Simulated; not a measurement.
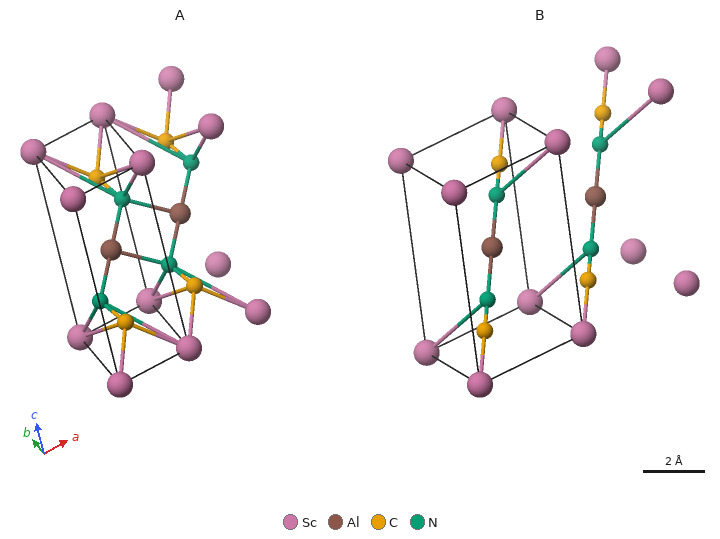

Two geometries of a crystal of ScAlC₂N₂ (a generated structure, set up in P-1) (coarse preliminary run), drawn at one scale. One is the start of a relaxation, the other its converged end. A ball-and-stick model of the cell of the calculation, repeated 2 × 1 × 1 with one cell outlined, seen slightly off an axis.

All numbers below come from DFT PBE, scalar-relativistic, plane waves, PAW. Set-up: plane-wave cutoff 420 eV; k-point mesh 4 × 4 × 4; occupations gaussian; smearing width 0.1 eV; no spin polarisation; cell and atoms relaxed; force threshold 0.04 eV/Å; at most 70 steps.

Q: Which of the two is the end point?

A: Structure A is the relaxed one. The largest moves relative to the cell, 0.48 Å, are those of N atoms. By element the largest moves are N 0.48 Å, C 0.44 Å. Al and Sc stay in place. The drawn cell changes as follows: a 4.038 → 3.040 Å (−24.7 %), b 4.075 → 4.135 Å (+1.5 %), c 6.421 → 6.360 Å (−1.0 %), α 72.1° → 59.4°, β 72.8° → 76.2°, γ 88.7° → 68.5°; the volume changes by −33.3 %. Near-neighbour distances that change, for instance: Al–N 3.300 → 2.047 Å, Al–C 3.351 → 2.173 Å, N–Sc 3.364 → 2.307 Å, Sc–Sc 4.038 → 3.040 Å. New near contacts form, among them: Al–N (3.30 → 2.05 Å), C–Sc (3.29 → 2.34 Å). Among the angles between lasting bonds that change: Al–N–C 180.0° → 127.9°, Sc–C–N 180.0° → 132.2°. Within 0.06 Å the space group is C2/m at the start and C2/m at the end; at a tighter tolerance it can be lower. After 18 accepted moves (21 points after the start) the energy has fallen by 808 meV per atom. Largest force component: 2.2 eV/Å at the start, 0.022 eV/Å at the end. Pressure: 9.10 GPa at the start and 0.21 GPa at the end. The line search rejected the trial step at point 16 of the run, counted from 0. The SCF was repeated twice at an unchanged geometry on a basis and grid sized afresh for the cell, which shifted the energy by 0.1 meV per atom at most. Cost: 90 s on 1 thread of Intel(R) Xeon(R) Platinum 8488C (Sapphire Rapids) (shared host), peak memory 0.47 GiB.

Limits of the set-up: the k-point mesh may be coarse for a cell with partly filled bands.
